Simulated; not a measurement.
# In2Se2 bilayer, AA': dipole of the cell against applied field, fitted and tested on a withheld row

System: In2Se2 bilayer, AA', 4 Se and 4 In in the cell. Cell as run: a = 4.029, b = 4.029, c = 31.780 Å, angles 90.0, 90.0, 120.0°, 8 atoms. From the study “In2Se2 bilayer (AA') in a perpendicular field”.

Method: plane-wave DFT, PBE-D3(BJ), built-in PAW; response to a field along the normal, atoms held. The program's warnings: xc potential rough in thin density. Semilocal functionals give gaps that are too small, and excitons are not included. Spin-orbit coupling is left out, which matters for the bands of elements this heavy.

Results; the value marked ? is withheld:

```csv
applied field (V/Å),dipole of the cell (e·Å)
-0.4,-0.4560
-0.3,-0.3418
-0.2,-0.2278
-0.1,-0.1139
-0.05,-0.0569
0,0.0000
0.05,0.0569
0.1,0.1139
0.2,0.2278
0.3,0.3418
0.4,?
```

Q: Fit the rows given and predict the dipole of the cell at applied field = 0.4 V/Å.

**Law.** In a weak field the induced dipole is proportional to the field, so the points should lie on a straight line whose intercept is the permanent dipole. In symbols, p = c0 + c1 F, with dipole of the cell in e·Å.

**Fit.** Least squares on 10 rows: the means are -0.04 for F and -0.0456 for the value; the sums about the means are Sxx = 0.429 and Sxy = 0.48883. So c1 = Sxy/Sxx = 1.13946 and c0 = -0.0456 − c1 × (-0.04) = -2.1445e-5.

```csv
applied field (V/Å),computed,fit,computed − fit
-0.4,-0.4560,-0.45581,-0.00019
-0.3,-0.3418,-0.34186,0.00006
-0.2,-0.2278,-0.22791,0.00011
-0.1,-0.1139,-0.11397,0.00007
-0.05,-0.0569,-0.05699,0.00009
0,0.0000,-0.00002,0.00002
0.05,0.0569,0.05695,-0.00005
0.1,0.1139,0.11392,-0.00002
0.2,0.2278,0.22787,-0.00007
0.3,0.3418,0.34182,-0.00002
```

The slope, 1.14 e Å²/V, is the response of the cell; times 14.40 eV Å it is a polarisability volume α of 16.4 Å³. Over the cell's area of 14.06 Å², 4πα/A = 14.7 Å, which in a slab model is d (1 − 1/ε).

**Prediction.** At applied field = 0.4 V/Å the law predicts 0.45576 e·Å. The computed value is 0.4560 e·Å, 0.00024 above the prediction (0.1 % of it). The row lies beyond the fitted rows, so this is an extrapolation. The miss is 2.7 times the rms residual of the fit, 0.00009.

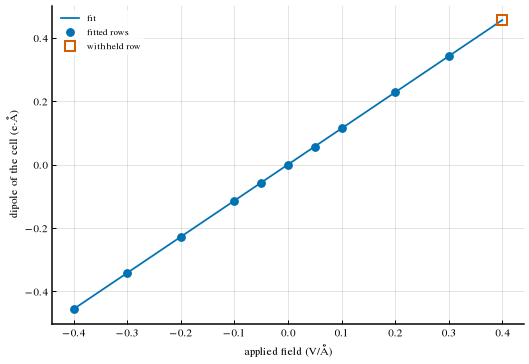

The rows, the fitted law and the withheld row.

Wall times in the study that this comes from, which may hold more runs than are used here (PBE-D3(BJ), InSe, 8 atoms, k-mesh 12×12×1, cutoff 420 eV), all on 4 threads of Intel Xeon Platinum 8488C (Sapphire Rapids), shared host:

| run | runs | wall time |
| --- | --- | --- |
| SCF, bands and DOS | 1 | 25 s |
| SCF and bands | 10 | 25 to 27 s each |

[Logs are printed without paths, hosts, clocks, repeated set-up lines and the standing remarks that a program may print on its own settings, such as how far it seeks lower states.]

[Hosts, paths, dates, database ids (printed as entryN), source tags and the programs' standing remarks are cut or masked in the printed files.]

[Maps of the electrostatic potential energy from the program leave out the sawtooth potential of an applied field or a dipole correction, so their vacuum need not be flat; planar profiles and work functions include it.]
